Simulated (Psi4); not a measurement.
**UB3LYP/6-31G(d) (spherical functions) run of NH2 (SMILES [NH2])**

Aim: the vertical doublet–quartet gap of NH2 at UB3LYP/6-31G* (spherical functions), from 2 runs. 

The calculation is run with Psi4 1.11.

## Step 1: The molecule

The species is NH2 (3 atoms), meant as a doublet with charge 0. As SMILES, `[NH2]`. Geometry: relaxed at PBE0-D4/def2-TZVP.

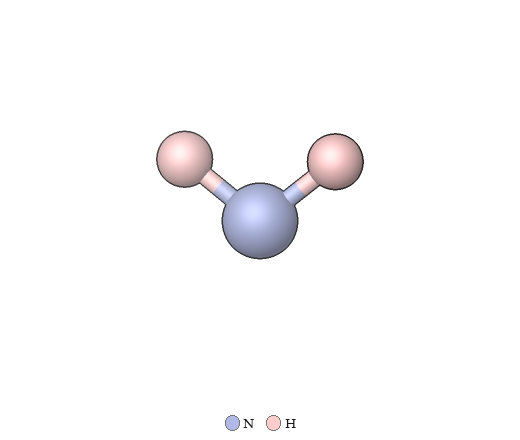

The structure, seen from a chosen angle (nitrogen light blue, hydrogen pink).

## Step 2: The energy at UB3LYP/6-31G(d) (spherical functions)

Input file h2n.py:

```python
import psi4

psi4.set_memory('2200 MB')
psi4.set_num_threads(1)
psi4.set_output_file('h2n.out', False)

mol = psi4.geometry("""
0 2
N      0.337090    -0.200010     0.166180
H      0.130750     0.805920     0.159430
H     -0.467840    -0.605900    -0.325600
units angstrom
symmetry c1
no_reorient
no_com
""")

psi4.set_options({
    'reference': 'uks',
    'puream': True,
    'e_convergence': 1e-09,
    'd_convergence': 1e-08,
    'scf_type': 'pk',
    'dft_radial_points': 99,
    'dft_spherical_points': 590,
    'maxiter': 100,
})

energy_value, wavefunction = psi4.energy("b3lyp/6-31G*", return_wfn=True)
psi4.oeprop(wavefunction, "LOWDIN_CHARGES", "WIBERG_LOWDIN_INDICES", "QUADRUPOLE", title="B3LYP")
print('E =', round(energy_value, 9))
for k, v in sorted(psi4.core.scalar_variables().items()):
    print(f'{k:45s} {v:18.10f}')
```

Command:

```sh
$ python h2n.py
```

h2n.out:

```text
[...]
  Running in c1 symmetry.
[...]
  Nuclear repulsion =    7.543471872528530
[...]
  Multiplicity = 2
[...]
  Nalpha       = 5
  Nbeta        = 4
[...]
    Number of basis functions: 18
[...]
   @UKS iter   1:   -55.77950048383956   -3.24667e-01   2.41699e-02 ADIIS/DIIS
[...]
   @UKS iter  10:   -55.87083930530457   -4.97380e-14   1.05054e-09 DIIS
[...]
   @S^2 Observed:                7.527540031E-01
[...]
    Orbital Energies [Eh]
    ---------------------
    Alpha Occupied:
       1A    -14.352428     2A     -0.853035     3A     -0.470990
       4A     -0.318225     5A     -0.308433
    Alpha Virtual:
       6A      0.080068     7A      0.152403     8A      0.653608
       9A      0.680792    10A      0.718323    11A      0.830750
      12A      0.888591    13A      1.088062    14A      1.653179
      15A      1.675109    16A      1.681330    17A      2.089656
      18A      2.382553
    Beta Occupied:
[...]
  @UKS Final Energy:   -55.87083930530457
   => Energetics <=
    Nuclear Repulsion Energy =              7.5434718725285297
    One-Electron Energy =                 -90.2161262636197705
    Two-Electron Energy =                  32.9537519120554450
    DFT Exchange-Correlation Energy =      -6.1519368262687752
    Empirical Dispersion Energy =           0.0000000000000000
    VV10 Nonlocal Energy =                  0.0000000000000000
    Total Energy =                        -55.8708393053045711
[...]
 Multipole Moments:
 ------------------------------------------------------------------------------------
     Multipole            Electronic (a.u.)      Nuclear  (a.u.)        Total (a.u.)
 ------------------------------------------------------------------------------------
 L = 1.  Multiply by 2.5417464519 to convert [e a0] to [Debye]
 Dipole X            :         -4.4468736            3.8220467           -0.6248269
 Dipole Y            :          2.6385051           -2.2677658            0.3707392
 Dipole Z            :         -2.1922509            1.8842270           -0.3080239
 Magnitude           :                                                    0.7891356
 L = 2.  Multiply by 1.3450342976 to convert [e a0^2] to [Debye ang]
 Quadrupole XX       :         -9.4014547            3.6831159           -5.7183388
 Quadrupole XY       :          1.0748893           -0.2967958            0.7780935
[...]
```

The script printed:

```text
E = -55.870839305
CURRENT ENERGY                                    -55.8708393053
CURRENT REFERENCE ENERGY                          -55.8708393053
DD SOLVATION ENERGY                                 0.0000000000
DFT FUNCTIONAL TOTAL ENERGY                       -55.8708393053
DFT TOTAL ENERGY                                  -55.8708393053
DFT VV10 ENERGY                                     0.0000000000
DFT XC ENERGY                                      -6.1519368263
GRID ELECTRONS ALPHA                                5.0000000104
GRID ELECTRONS BETA                                 4.0000000107
GRID ELECTRONS TOTAL                                9.0000000211
NUCLEAR REPULSION ENERGY                            7.5434718725
ONE-ELECTRON ENERGY                               -90.2161262636
PCM POLARIZATION ENERGY                             0.0000000000
PE ENERGY                                           0.0000000000
SCF ITERATION ENERGY                              -55.8708393053
SCF ITERATIONS                                     10.0000000000
SCF TOTAL ENERGY                                  -55.8708393053
TWO-ELECTRON ENERGY                                32.9537519121
XC GRID RADIAL POINTS                              99.0000000000
XC GRID SPHERICAL POINTS                          590.0000000000
XC GRID TOTAL POINTS                           168757.0000000000
```

Wall time 14 s (1 thread of Intel Xeon at 2.50GHz (Skylake/Cascade Lake), shared host); peak memory 0.3 GiB.

## Step 3: The quartet, same level

Input file calc.dat:

```
memory 2200 MB

molecule geom {
  0 4
  N
  H 1 1.026897
  H 1 1.026892 2 103.0934
  symmetry c1
  no_reorient
  no_com
}

set basis 6-31G*
set reference uks
set puream true
set e_convergence 1e-09
set d_convergence 1e-08
set scf_type pk
set dft_radial_points 99
set dft_spherical_points 590
set maxiter 100

E, wfn = energy('b3lyp', return_wfn=True)
print_variables()
```

Command:

```sh
$ psi4 calc.dat calc.out -n 1
```

calc.out:

```text
[...]
  Running in c1 symmetry.
[...]
  Nuclear repulsion =    7.543469834310265
[...]
  Multiplicity = 4
[...]
  Nalpha       = 6
  Nbeta        = 3
[...]
    Number of basis functions: 18
[...]
   @UKS iter   1:   -55.54477765780946   -8.99443e-02   9.88457e-03 ADIIS/DIIS
[...]
   @UKS iter   9:   -55.55992974636876   -4.47642e-13   4.75489e-09 DIIS
[...]
   @S^2 Observed:                3.751793956E+00
[...]
    Orbital Energies [Eh]
    ---------------------
    Alpha Occupied:
       1A    -14.494755     2A     -0.974368     3A     -0.567823
       4A     -0.523690     5A     -0.437169     6A     -0.026508
    Alpha Virtual:
       7A      0.078473     8A      0.555650     9A      0.559064
      10A      0.597559    11A      0.767866    12A      0.797054
      13A      1.008056    14A      1.503640    15A      1.519452
      16A      1.535804    17A      1.974177    18A      2.236980
    Beta Occupied:
[...]
  @UKS Final Energy:   -55.55992974636876
   => Energetics <=
    Nuclear Repulsion Energy =              7.5434698343102653
    One-Electron Energy =                 -88.9847711914320314
    Two-Electron Energy =                  31.9809574882522725
    DFT Exchange-Correlation Energy =      -6.0995858774992557
    Empirical Dispersion Energy =           0.0000000000000000
    VV10 Nonlocal Energy =                  0.0000000000000000
    Total Energy =                        -55.5599297463687591
[...]
 Multipole Moments:
 ------------------------------------------------------------------------------------
     Multipole            Electronic (a.u.)      Nuclear  (a.u.)        Total (a.u.)
 ------------------------------------------------------------------------------------
 L = 1.  Multiply by 2.5417464519 to convert [e a0] to [Debye]
 Dipole X            :          1.2243991           -0.8198494            0.4045497
 Dipole Y            :          0.9723432           -0.6510514            0.3212918
 Dipole Z            :         -0.0000000            0.0000000           -0.0000000
 Magnitude           :                                                    0.5166129
[...]
```

Run time: 14 s. Hardware: 1 thread of Intel Xeon at 2.50GHz (Skylake/Cascade Lake), shared host; peak memory 0.3 GiB.

## Step 4: What came out

At UB3LYP/6-31G* (spherical functions):

| quantity | value |
| --- | --- |
| doublet: total energy | -55.87084 Eh |
| doublet: dipole moment | 2.01 D |
| doublet: HOMO energy (highest over α and β) | -7.98 eV |
| doublet: LUMO energy (lowest over α and β) | -2.64 eV |
| doublet: ⟨S²⟩ | 0.753 |
| quartet: total energy | -55.55993 Eh |
| quartet: dipole moment | 1.31 D |
| quartet: HOMO energy (highest over α and β) | -0.72 eV |
| quartet: ⟨S²⟩ | 3.752 |
| vertical energy of the quartet above the doublet | 8.460 eV |

**Reading.** At this shape the quartet lies 8.46 eV (816 kJ/mol) above the doublet.
